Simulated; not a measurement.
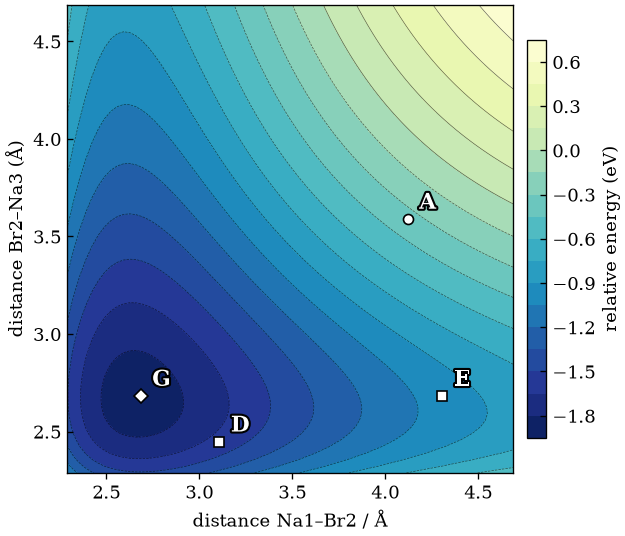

The system Na⁺ + BrNa. 
- First axis: distance Na1–Br2. Second axis: distance Br2–Na3.
- Nothing is relaxed (the angle Na1–Br2–Na3 is fixed at 180 degrees).
- The scan uses a 17 × 17 grid; 153 points were computed and 136 follow by symmetry.
- Points are written as (first, second).
- Energies: eV, counted from Na with charge +1 far from the relaxed BrNa (each part in its own basis).
- Level of theory: RHF/def2-TZVPD.

In the figure: filled contours, lettered points. Between grid points the surface is interpolated.

**What kind of point is each of A, D, E, G: minimum, saddle, maximum or slope?**

A: on a slope; D: on a slope; E: on a slope; G: minimum. (In these two coordinates alone; a stationary point may lie a little off the grid point.)

**Rank the lettered points by energy, lowest first.**

G (−1.88 eV), D (−1.60 eV), E (−0.98 eV), A (−0.35 eV).

Cost: the run behind this (3 atoms in its input) needed 11 min of wall time on one thread of Arm Neoverse N1. The host was shared with other jobs. The program was a development build.
